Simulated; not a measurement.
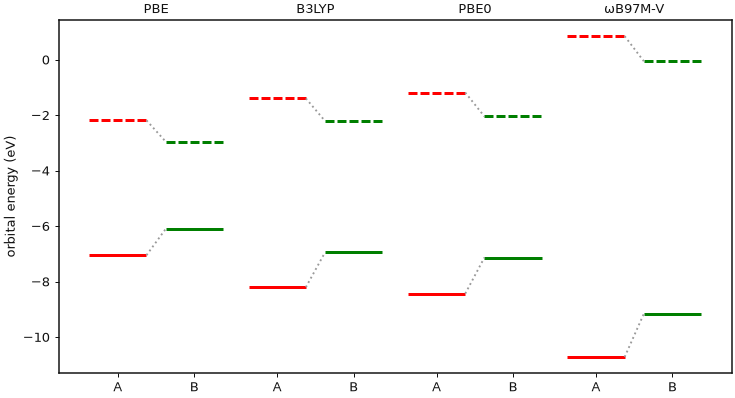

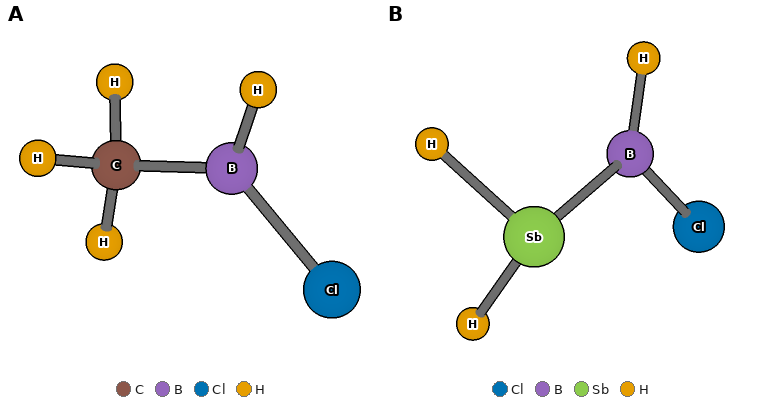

One change: A, CH₄BCl (SMILES CBCl), becomes B, BSbH₃Cl (SMILES Cl[BH][SbH2]). CH₃ on B is replaced by SbH₂. HOMO (solid) and LUMO (dashed) computed in def2-TZVPP at PBE0-D4/def2-TZVP geometries, both minima by their frequencies, gas phase. Empty levels above zero depend strongly on the basis.

### What does the change do to HOMO and LUMO?

PBE: the HOMO rises by 0.94 eV, the LUMO falls by 0.76 eV, and the separation goes from 4.86 to 3.16 eV. B3LYP: the HOMO rises by 1.25 eV, the LUMO falls by 0.81 eV, and the separation goes from 6.81 to 4.74 eV. PBE0: the HOMO rises by 1.30 eV, the LUMO falls by 0.86 eV, and the separation goes from 7.25 to 5.09 eV. ωB97M-V: the HOMO rises by 1.55 eV, the LUMO falls by 0.90 eV, and the separation goes from 11.57 to 9.11 eV.

### Do the functionals agree on the effect?

They agree on the direction for both levels; the HOMO shift lies between 0.94 and 1.55 eV and the LUMO shift between −0.90 and −0.76 eV, while the separations themselves differ by up to 6.7 eV between functionals.

Known limits of this run: core potentials past krypton; spin-orbit coupling is left out, and with Sb it can shift these values.
